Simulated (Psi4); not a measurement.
# ZnH2O: optimise calculation

- system: ZnH2O, SMILES [OH][ZnH]
- method: wB97X-D/STO-3G, RKS (Psi4 1.11)

The run did not end well. The atoms were displaced at random from an optimised geometry.

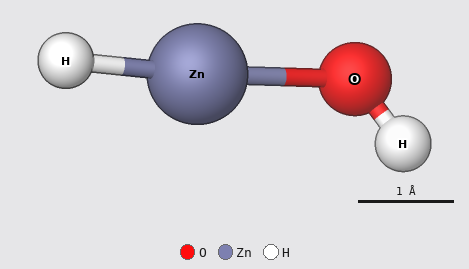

Fig. 1: The structure (ball-and-stick view, seen at a tilt). Sticks mark near contacts.

### Outcome

```csv
quantity,value
outcome,not converged
hardware,"1 thread of Intel Xeon (Sapphire Rapids), 64 GiB of memory available, shared host"
wall time,15 s
peak memory,0.28 GiB
```

### What went wrong

The run did not converge: “psi4.driver.p4util.exceptions.SCFConvergenceError: Could not converge SCF iterations in 150 iterations.” Its last values are not results. The record of the run, not the program, notes: occupations held by overlap or a lasting level shift; may not be the lowest state.

### The input (run.py)
```python
import psi4

psi4.set_memory('1600 MB')
psi4.set_num_threads(1)
psi4.core.set_output_file('psi4.out', False)

with open('h2ozn.xyz') as f:
    atoms = ''.join(f.readlines()[2:])
molecule = psi4.geometry('0 1\n' + atoms + '')

psi4.set_options({
    'geom_maxiter': 60,
    'level_shift': 0.3,
    'level_shift_cutoff': 1e-09,
    'd_convergence': 1e-06,
    'maxiter': 150,
})

e_tot, wfn = psi4.optimize('wb97x-d/STO-3G', return_wfn=True)
print(f'total energy {e_tot:.8f} hartree = {e_tot * 27.211386:.5f} eV')
print(molecule.to_string(dtype='xyz', units='Angstrom'))
```

### File h2ozn.xyz
```
4
H2OZn
O      0.301827    -1.046418     0.568254
Zn     0.054212     0.647605    -0.164940
H     -0.281629    -1.658819     0.469639
H      0.014324     2.026199    -0.762339
```

Command:
```bash
python run.py
```

### Output
```
gradient() will perform analytic gradient computation.

   => Loading Basis Set <=

    Name: STO-3G
    Role: ORBITAL
    Keyword: BASIS

   => WB97X-D: Empirical Dispersion <=

    Chai and Head-Gordon Dispersion Correction

        s6 =       1.000000

         ---------------------------------------------------------
                                   SCF
                              RKS Reference
                        1 Threads,   1525 MiB Core
         ---------------------------------------------------------

  ==> Geometry <==

    Molecular point group: c1
    Full point group: C1

    Geometry (in Angstrom), charge = 0, multiplicity = 1:

       Center              X                  Y                   Z               Mass
    ------------   -----------------  -----------------  -----------------  -----------------
         O            0.203901007889    -1.351931910354     0.589614692251    15.994914619570
         ZN          -0.043713992111     0.342091089646    -0.143579307749    63.929142010000
         H           -0.379554992111    -1.964332910354     0.490999692251     1.007825032230
         H           -0.083601992111     1.720685089646    -0.740978307749     1.007825032230

  Running in c1 symmetry.

  Rotational constants: A =     33.65764  B =      0.32602  C =      0.32296 [cm^-1]
  Rotational constants: A = 1009030.59859  B =   9773.96865  C =   9682.04981 [MHz]
  Nuclear repulsion =   91.693524931790691

  Charge       = 0
  Multiplicity = 1
  Electrons    = 40
  Nalpha       = 20
  Nbeta        = 20

  ==> Algorithm <==

  SCF Algorithm Type is DF.
  DIIS enabled.
  MOM disabled.
  Fractional occupation disabled.
  Guess Type is SAD.
  Energy threshold   = 1.00e-08
  Density threshold  = 1.00e-06
  Integral threshold = 1.00e-12

  ==> Primary Basis <==

  Basis Set: STO-3G
    Blend: STO-3G
    Number of shells: 13
    Number of basis functions: 25
    Number of Cartesian functions: 26
    Spherical Harmonics?: true
    Max angular momentum: 2

  ==> DFT Potential <==

   => LibXC <=

    Version 7.1.2

   => Composite Functional: WB97X-D <=

    wB97X-D Hyb-GGA Exchange-Correlation Functional

    Deriv               =              1
    GGA                 =           TRUE
    Meta                =          FALSE

    Exchange Hybrid     =           TRUE
    MP2 Hybrid          =          FALSE

   => Exchange-Correlation Functionals <=

    1.0000   wB97X-D range-separated functional

   => Exact (HF) Exchange <=

    0.7780            HF,LR [omega = 0.2000]
    0.2220               HF

   => LibXC Density Thresholds  <==

    XC_HYB_GGA_XC_WB97X_D:  1.00E-14

   => Molecular Quadrature <=

    Radial Scheme          =       TREUTLER
    Pruning Scheme         =           NONE
    Nuclear Scheme         =       TREUTLER

    Blocking Scheme        =         OCTREE
    BS radius alpha        =              1
    Pruning alpha          =              1
    Radial Points          =             75
    Spherical Points       =            302
    Total Points           =          85077
    Total Blocks           =            700
    Max Points             =            256
    Max Functions          =             24
    Weights Tolerance      =       1.00E-15

   => Loading Basis Set <=

    Name: (STO-3G AUX)
    Role: JKFIT
    Keyword: DF_BASIS_SCF

  ==> Integral Setup <==

  DFHelper Memory: AOs need 0.006 GiB; user supplied 1.072 GiB.
  SCF_SUBTYPE=INCORE selected. In-core MEM_DF algorithm will be used.
  Using in-core AOs.

  ==> MemDFJK: Density-Fitted J/K Matrices <==

    J tasked:                   Yes
    K tasked:                   Yes
    wK tasked:                  Yes
    Omega:                2.000E-01
    Memory [MiB]:              1097
    Algorithm:                 Core
    Schwarz Cutoff:           1E-12
    Mask sparsity (%):       1.6000
    Fitting Condition:        1E-10

   => Auxiliary Basis Set <=

  Basis Set: (STO-3G AUX)
    Blend: DEF2-UNIVERSAL-JKFIT
    Number of shells: 95
    Number of basis functions: 377
    Number of Cartesian functions: 510
    Spherical Harmonics?: true
    Max angular momentum: 6

  Cached 100.0% of DFT collocation blocks in 0.046 [GiB].

  Minimum eigenvalue in the overlap matrix is 2.8696772123E-01.
  Reciprocal condition number of the overlap matrix is 1.4816104975E-01.
    Using symmetric orthogonalization.

  ==> Pre-Iterations <==

  SCF Guess: Superposition of Atomic Densities via on-the-fly atomic UHF (no occupation information).

   -------------------------
    Irrep   Nso     Nmo
   -------------------------
     A         25      25
   -------------------------
    Total      25      25
   -------------------------

  ==> Iterations <==

                           Total Energy        Delta E     RMS |[F,P]|

   @DF-RKS iter SAD: -1831.83829343674779   -1.83184e+03   0.00000e+00
   @DF-RKS iter   1: -1832.37646146014777   -5.38168e-01   4.54453e-02 DIIS/ADIIS/SHIFT
   @DF-RKS iter   2: -1805.36534396717411    2.70111e+01   1.10892e-01 ADIIS/SHIFT
   @DF-RKS iter   3: -1813.45563802833499   -8.09029e+00   1.82751e-01 ADIIS/SHIFT
   @DF-RKS iter   4: -1820.73586145673289   -7.28022e+00   1.77939e-01 ADIIS/SHIFT
   @DF-RKS iter   5: -1824.76013545997012   -4.02427e+00   1.17924e-01 ADIIS/SHIFT
   @DF-RKS iter   6: -1826.27986665350659   -1.51973e+00   8.39041e-02 DIIS/ADIIS/SHIFT
   @DF-RKS iter   7: -1828.35544150288365   -2.07557e+00   8.96563e-02 DIIS/ADIIS/SHIFT
   @DF-RKS iter   8: -1831.27028701977792   -2.91485e+00   7.78721e-02 DIIS/ADIIS/SHIFT
   @DF-RKS iter   9: -1833.75811446598300   -2.48783e+00   1.24470e-02 DIIS/ADIIS/SHIFT
[... 131 lines of further cycles ...]
   @DF-RKS iter 141: -1833.88915791843260    2.23663e-07   3.69725e-06 DIIS/SHIFT
   @DF-RKS iter 142: -1833.88915806744330   -1.49011e-07   3.08352e-06 DIIS/SHIFT
   @DF-RKS iter 143: -1833.88915821268120   -1.45238e-07   2.86105e-06 DIIS/SHIFT
   @DF-RKS iter 144: -1833.88915838472963   -1.72048e-07   4.56722e-06 DIIS/SHIFT
   @DF-RKS iter 145: -1833.88915828645645    9.82732e-08   4.04228e-06 DIIS/SHIFT
   @DF-RKS iter 146: -1833.88915827916003    7.29642e-09   3.05010e-06 DIIS/SHIFT
   @DF-RKS iter 147: -1833.88915795690036    3.22260e-07   4.42216e-06 DIIS/SHIFT
   @DF-RKS iter 148: -1833.88915652469313    1.43221e-06   1.46407e-05 DIIS/SHIFT
   @DF-RKS iter 149: -1833.88915718725389   -6.62561e-07   5.56657e-06 DIIS/SHIFT
   @DF-RKS iter 150: -1833.88915724104527   -5.37914e-08   2.70974e-06 DIIS/SHIFT

PsiException: Could not converge SCF iterations in 150 iterations.

  Failed to converge.
```

### Standard output
```
Some dependencies such as QCElemental have not yet finished migration to pydantic v2. If issues are encountered please downgrade pydantic or upgrade QCElemental as appropriate
Traceback (most recent call last):
  [frames left out]
psi4.driver.p4util.exceptions.SCFConvergenceError: Could not converge SCF iterations in 150 iterations.
```
